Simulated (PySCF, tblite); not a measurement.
# C3H4N2S: tautomers, NMR shifts, part 3 of 4

tblite 0.8.0 and PySCF 2.14.0. Atoms count from 0. The steps go on from the part before.

## Step 17: Optimising the geometry at PBE0-D3(BJ)/def2-SVP

This step treats C3H4N2S, `C=C1N=CNS1`.

The job: settings as JSON, then the geometry in Å.

```
{"job": {"xc": "PBE0", "basis": "def2-SVP", "d3": "d3bj", "grid": 1, "kind": "geom"}, "charge": 0, "multiplicity": 1}
C      2.061786    -0.028053     0.182781
C      0.734199     0.022394     0.221236
N     -0.109896    -0.992516     0.554629
C     -1.340174    -0.662933     0.508342
N     -1.637336     0.606315     0.145534
S     -0.223389     1.517760    -0.180337
H      2.649972     0.826420    -0.091696
H      2.568261    -0.941616     0.430496
H     -2.133214    -1.351565     0.744608
H     -2.552444     1.013102     0.068114
```

The log of the run:

```text
step   0  E = -623.68897180  max force = 0.018503
step   1  E = -623.69053452  max force = 0.002902
step   2  E = -623.69055481  max force = 0.000401
step   3  E = -623.69055676  max force = 0.000152
optimisation converged
```

Wall time 16 s (1 thread of Intel Xeon Platinum 8488C, shared host); peak memory 0.47 GiB.

The steps of the relaxation:

| step | energy from step 0 (eV) | largest force component (eV/Å) |
| --- | --- | --- |
| 0 | 0.0000 | 0.9515 |
| 1 | -0.0425 | 0.1492 |
| 2 | -0.0431 | 0.0206 |
| 3 | -0.0431 | 0.0078 |

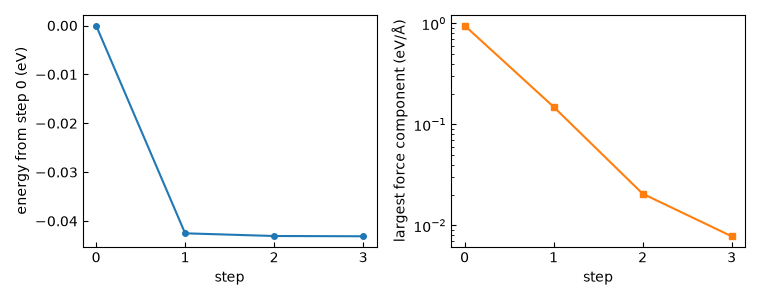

Energy and largest force along the relaxation.

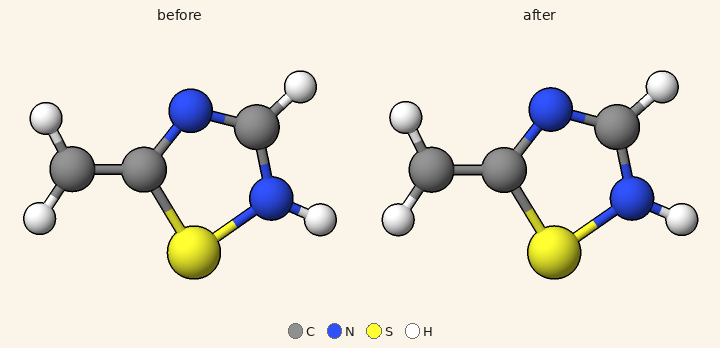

The geometry before (left) and after (right).

Close pairs (by a distance rule), those that changed most:

| bond | before (Å) | after (Å) | change (Å) |
| --- | --- | --- | --- |
| C1–N2 | 1.362 | 1.385 | +0.023 |
| C3–H8 | 1.077 | 1.095 | +0.018 |
| C0–H6 | 1.073 | 1.090 | +0.017 |
| C0–H7 | 1.074 | 1.090 | +0.016 |
| C0–C1 | 1.329 | 1.343 | +0.014 |
| N2–C3 | 1.275 | 1.285 | +0.010 |
| C1–S5 | 1.821 | 1.811 | -0.010 |
| N4–S5 | 1.714 | 1.721 | +0.008 |

The end geometry:

```csv
atom,x (Å),y (Å),z (Å)
C0,2.0787,-0.0189,0.1732
C1,0.7373,0.0288,0.2189
N2,-0.1104,-1.0153,0.5495
C3,-1.3454,-0.6651,0.5025
N4,-1.6453,0.6073,0.1513
S5,-0.2191,1.5198,-0.1571
H6,2.6802,0.8484,-0.0980
H7,2.5724,-0.9594,0.4175
H8,-2.1676,-1.3505,0.7318
H9,-2.5694,1.0123,0.0957
```

```
                         at the end point                value
  point group (found at 0.08 Å tolerance)                   Cs
rotational constants (GHz, main isotopes)  5.185, 3.501, 2.090
                        dipole moment (D)                 3.53
```

## Step 18: Geometry optimisation at PBE0-D3(BJ)/def2-SVP

This step treats C3H4N2S, `C=C1N=CNS1`.

The job: settings as JSON, then the geometry in Å.

```
{"job": {"xc": "PBE0", "basis": "def2-SVP", "d3": "d3bj", "grid": 1, "kind": "geom"}, "charge": 0, "multiplicity": 1}
C      2.078642    -0.019627     0.170994
C      0.737468     0.029779     0.221834
N     -0.110239    -1.014649     0.551394
C     -1.344995    -0.663485     0.507897
N     -1.646861     0.600383     0.125917
S     -0.218925     1.520527    -0.154025
H      2.680600     0.849391    -0.093607
H      2.571686    -0.963645     0.403174
H     -2.166520    -1.344777     0.752185
H     -2.561090     1.051673     0.240199
```

The log of the run:

```text
step   0  E = -623.69052296  max force = 0.012812
step   1  E = -623.68181215  max force = 0.110993
step   2  E = -623.68938176  max force = 0.037048
step   3  E = -623.69047636  max force = 0.013478
step   4  E = -623.69063511  max force = 0.003826
step   5  E = -623.69061174  max force = 0.003463
step   6  E = -623.69067256  max force = 0.000813
step   7  E = -623.69068723  max force = 0.000912
step   8  E = -623.69072095  max force = 0.001128
step   9  E = -623.69077156  max force = 0.001406
step  10  E = -623.69075101  max force = 0.002927
step  11  E = -623.69079348  max force = 0.000921
step  12  E = -623.69081140  max force = 0.000940
step  13  E = -623.69084016  max force = 0.000840
step  14  E = -623.69087471  max force = 0.000634
step  15  E = -623.69090503  max force = 0.000248
step  16  E = -623.69090677  max force = 0.000614
step  17  E = -623.69091032  max force = 0.000119
optimisation converged
```

It took 68 s on 1 thread of Intel Xeon Platinum 8488C, shared host; peak memory 0.54 GiB.

The steps of the relaxation: (the energy doesn't fall at every step)

```csv
step,energy from step 0 (eV),largest force component (eV/Å)
0,0.0000,0.6588
1,0.2370,5.7075
2,0.0311,1.9051
3,0.0013,0.6931
4,-0.0031,0.1967
5,-0.0024,0.1781
6,-0.0041,0.0418
7,-0.0045,0.0469
8,-0.0054,0.0580
9,-0.0068,0.0723
10,-0.0062,0.1505
11,-0.0074,0.0474
12,-0.0078,0.0483
13,-0.0086,0.0432
14,-0.0096,0.0326
15,-0.0104,0.0128
16,-0.0104,0.0316
17,-0.0105,0.0061
```

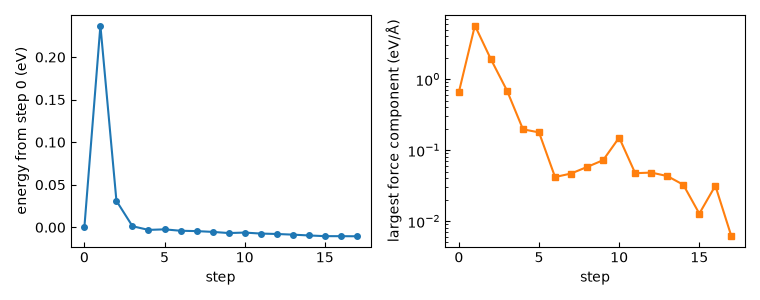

Energy and force, step by step.

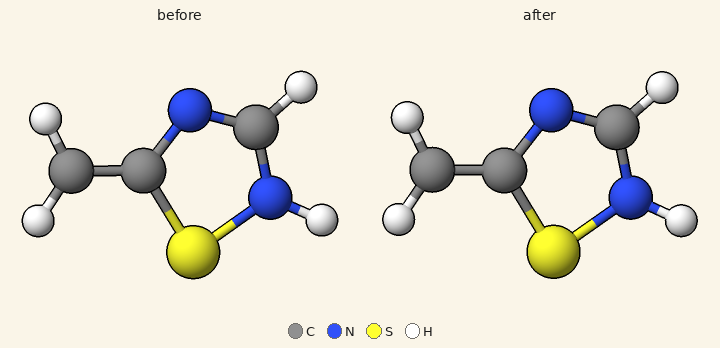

Before and after, at one scale.

Close pairs (by a distance rule), those that changed most:

| bond | before (Å) | after (Å) | change (Å) |
| --- | --- | --- | --- |
| N4–H9 | 1.026 | 1.014 | -0.012 |
| C3–N4 | 1.354 | 1.364 | +0.009 |
| N4–S5 | 1.722 | 1.728 | +0.006 |
| C1–S5 | 1.811 | 1.807 | -0.004 |
| N2–C3 | 1.284 | 1.282 | -0.003 |
| C1–N2 | 1.385 | 1.387 | +0.002 |
| C0–C1 | 1.343 | 1.342 | -0.001 |
| C3–H8 | 1.095 | 1.095 | +0.000 |

The final coordinates are the input of the step that follows.

| at the end point | value |
| --- | --- |
| point group (found at 0.08 Å tolerance) | C1 |
| rotational constants (GHz, main isotopes) | 5.194, 3.491, 2.091 |
| dipole moment (D) | 3.19 |

## Step 19: Single point (C3H4N2S, C=C1N=CNS1): wB97X-D3(BJ)/def2-TZVP

Geometry: PBE0-D3(BJ)/def2-SVP.

The job: settings as JSON, then the geometry in Å.

```
{"job": {"kind": "sp", "xc": "wB97X", "basis": "def2-TZVP", "d3": "d3bj", "grid": 2}, "charge": 0, "multiplicity": 1}
C      2.074022    -0.032222     0.176898
C      0.734014     0.032510     0.221296
N     -0.121454    -1.008540     0.548751
C     -1.351982    -0.656629     0.482530
N     -1.661788     0.599467     0.050960
S     -0.215390     1.518484    -0.171826
H      2.687156     0.830615    -0.082520
H      2.555497    -0.982452     0.408192
H     -2.176422    -1.331633     0.736021
H     -2.503712     1.076042     0.355550
```

The log of the run:

```text
coarse grid: 9488 points
cycle   1  E = -624.4969717689  dE =  1.292e+00  |g| = 5.431e-01  |ddm| = 2.631e+00
cycle   2  E = -624.4976657766  dE = -6.940e-04  |g| = 6.208e-01  |ddm| = 7.322e-01
cycle   3  E = -624.5777240170  dE = -8.006e-02  |g| = 6.966e-02  |ddm| = 3.635e-01
cycle   4  E = -624.5787698009  dE = -1.046e-03  |g| = 4.560e-02  |ddm| = 8.558e-02
cycle   5  E = -624.5792941932  dE = -5.244e-04  |g| = 1.106e-02  |ddm| = 4.152e-02
cycle   6  E = -624.5793546633  dE = -6.047e-05  |g| = 3.533e-03  |ddm| = 2.034e-02
cycle   7  E = -624.5793643143  dE = -9.651e-06  |g| = 2.188e-03  |ddm| = 8.880e-03
final grid: 88848 points
cycle   8  E = -624.5666770972  dE = -3.796e-05  |g| = 3.591e-03  |ddm| = 3.864e-02
cycle   9  E = -624.5666780663  dE = -9.691e-07  |g| = 3.496e-03  |ddm| = 5.376e-03
cycle  10  E = -624.5666804616  dE = -2.395e-06  |g| = 3.187e-04  |ddm| = 1.994e-03
cycle  11  E = -624.5666805525  dE = -9.087e-08  |g| = 2.512e-04  |ddm| = 8.624e-04
cycle  12  E = -624.5666805779  dE = -2.545e-08  |g| = 7.152e-05  |ddm| = 3.163e-04
cycle  13  E = -624.5666805858  dE = -7.913e-09  |g| = 5.309e-05  |ddm| = 3.074e-04
converged SCF energy = -624.5666805858
```

It took 13 s on 1 thread of Intel Xeon Platinum 8488C, shared host; peak memory 0.77 GiB.

## Step 20: Single point (C₃H₄N₂S, C=C1N=CNS1): wB97X-D3(BJ)/def2-TZVP in 1,4-dioxane

Geometry: PBE0-D3(BJ)/def2-SVP.

The job, as its differences from that of step 19:

```diff
@@ -1,2 +1,2 @@
-{"job": {"kind": "sp", "xc": "wB97X", "basis": "def2-TZVP", "d3": "d3bj", "grid": 2}, "charge": 0, "multiplicity": 1}
+{"job": {"kind": "sp", "xc": "wB97X", "basis": "def2-TZVP", "d3": "d3bj", "grid": 2, "solvent": "1,4-dioxane"}, "charge": 0, "multiplicity": 1}
 C      2.074022    -0.032222     0.176898
```

The log of the run:

```text
final grid: 88848 points
cycle   1  E = -624.5724262099  dE = -3.729e-04  |g| = 2.079e-02  |ddm| = 1.005e-01
cycle   2  E = -624.5724124051  dE =  1.380e-05  |g| = 2.423e-02  |ddm| = 3.613e-02
cycle   3  E = -624.5725381574  dE = -1.258e-04  |g| = 2.207e-03  |ddm| = 1.417e-02
cycle   4  E = -624.5725403112  dE = -2.154e-06  |g| = 1.074e-03  |ddm| = 5.445e-03
cycle   5  E = -624.5725409239  dE = -6.127e-07  |g| = 3.891e-04  |ddm| = 3.109e-03
cycle   6  E = -624.5725410075  dE = -8.366e-08  |g| = 1.515e-04  |ddm| = 8.885e-04
cycle   7  E = -624.5725410261  dE = -1.857e-08  |g| = 6.058e-05  |ddm| = 4.122e-04
cycle   8  E = -624.5725410290  dE = -2.854e-09  |g| = 2.012e-05  |ddm| = 1.686e-04
converged SCF energy = -624.5725410290
```

Run time: 12 s. Hardware: 1 thread of Intel Xeon Platinum 8488C, shared host; peak memory 0.81 GiB.

## Step 21: Single point (C₃H₄N₂S, C=C1N=CNS1): wB97X-D3(BJ)/def2-TZVP in toluene

Geometry: PBE0-D3(BJ)/def2-SVP.

The job, as its differences from that of step 20:

```diff
@@ -1,2 +1,2 @@
-{"job": {"kind": "sp", "xc": "wB97X", "basis": "def2-TZVP", "d3": "d3bj", "grid": 2, "solvent": "1,4-dioxane"}, "charge": 0, "multiplicity": 1}
+{"job": {"kind": "sp", "xc": "wB97X", "basis": "def2-TZVP", "d3": "d3bj", "grid": 2, "solvent": "toluene"}, "charge": 0, "multiplicity": 1}
 C      2.074022    -0.032222     0.176898
```

The log of the run:

```text
final grid: 88848 points
cycle   1  E = -624.5728636937  dE = -4.319e-04  |g| = 2.211e-02  |ddm| = 1.076e-01
cycle   2  E = -624.5728507270  dE =  1.297e-05  |g| = 2.560e-02  |ddm| = 3.881e-02
cycle   3  E = -624.5729910618  dE = -1.403e-04  |g| = 2.389e-03  |ddm| = 1.499e-02
cycle   4  E = -624.5729936391  dE = -2.577e-06  |g| = 1.165e-03  |ddm| = 6.007e-03
cycle   5  E = -624.5729943636  dE = -7.244e-07  |g| = 4.185e-04  |ddm| = 3.382e-03
cycle   6  E = -624.5729944618  dE = -9.824e-08  |g| = 1.639e-04  |ddm| = 9.583e-04
cycle   7  E = -624.5729944839  dE = -2.214e-08  |g| = 6.594e-05  |ddm| = 4.517e-04
cycle   8  E = -624.5729944873  dE = -3.377e-09  |g| = 2.168e-05  |ddm| = 1.836e-04
converged SCF energy = -624.5729944873
```

Wall time 13 s (1 thread of Intel Xeon Platinum 8488C, shared host); peak memory 0.81 GiB.

## Step 22: Tautomers: wB97X-D3(BJ)/def2-TZVP

This step combines the energies above: geometries from PBE0-D3(BJ)/def2-SVP, zero-point and thermal terms from PBE0-D3(BJ)/def2-SVP.

The job: settings as JSON, then the geometry in Å.

```
{"job": {"kind": "ta", "tautomers": ["C=C1N=CNS1", "C=C1NC=NS1"], "geom": {"xc": "PBE0", "basis": "def2-SVP", "d3": "d3bj", "grid": 1}, "hess": 1, "level": {"xc": "wB97X", "basis": "def2-TZVP", "d3": "d3bj", "solvents": ["1,4-dioxane", "toluene"]}}, "charge": 0, "multiplicity": 1}
C     -1.680291     0.053207    -0.030121
C     -0.201938    -0.092661     0.044777
N      0.656444     0.779732    -0.407914
C      1.919825     0.333305    -0.168185
N      2.107221    -0.812863     0.431216
S      0.609341    -1.448580     0.758124
H     -2.144382    -0.806925    -0.534460
H     -2.122796     0.130511     0.974342
H     -1.914218     0.966562    -0.590528
H      2.781805     0.930355    -0.478699
```

Output (the driver's rows laid out field by field):

```text
tautomers, wB97X-D3(BJ)/def2-TZVP // PBE0-D3(BJ)/def2-SVP

row 1
  formula                 C3H4N2S
  charge                  0
  multiplicity            1
  smiles                  Cc1ncns1
  kept                    yes
  pieces                  1
  point_group             C1
  faults                  imaginary_mode
  electronic              0.0
  enthalpy                0.0
  free_energy             0.0
  solution                1,4-dioxane 0.0, toluene 0.0
  share_gas               1.0
  share_solution          1,4-dioxane 1.0, toluene 1.0

row 2
  formula                 C3H4N2S
  charge                  0
  multiplicity            1
  smiles                  C=C1NC=NS1
  kept                    yes
  pieces                  1
  point_group             Cs
  electronic              87.4
  enthalpy                86.42
  free_energy             87.24
  solution                1,4-dioxane 82.29, toluene 81.88
  share_gas               5.203e-16
  share_solution          1,4-dioxane 3.832e-15, toluene 4.521e-15

row 3
  formula                 C3H4N2S
  charge                  0
  multiplicity            1
  smiles                  C=C1N=CNS1
  kept                    yes
  pieces                  1
  point_group             C1
  electronic              120.49
  enthalpy                118.85
  free_energy             118.8
  solution                1,4-dioxane 113.37, toluene 112.91
  share_gas               1.539e-21
  share_solution          1,4-dioxane 1.375e-20, toluene 1.656e-20
```

Run time: 16 min. Hardware: 1 thread of Intel Xeon Platinum 8488C, shared host; peak memory 0.81 GiB.

Energies above the first form (kJ/mol, gas phase, 298 K for the thermal columns):

| no. | tautomer | electronic | enthalpy | free energy |
| --- | --- | --- | --- | --- |
| form 0 | Cc1ncns1 | 0.0 | 0.0 | 0.0 |
| form 1 | C=C1NC=NS1 | 87.4 | 86.4 | 87.2 |
| form 2 | C=C1N=CNS1 | 120.5 | 118.8 | 118.8 |

Free energies in a continuum (kJ/mol, same sign): 1,4-dioxane: form 0 0.0, form 1 82.3, form 2 113.4; toluene: form 0 0.0, form 1 81.9, form 2 112.9.

Shares at 298 K in the gas phase: 0: 100 %, 1: 0 %, 2: 0 %.

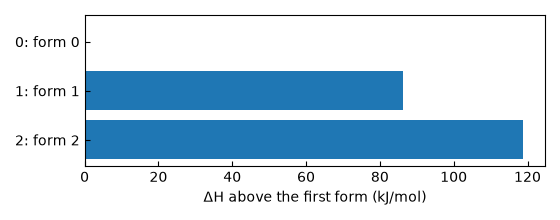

Energies above the first form, as enthalpies.

The driver flags rows whose values are rough: an imaginary mode (a row).

[end of part 3 of 4]
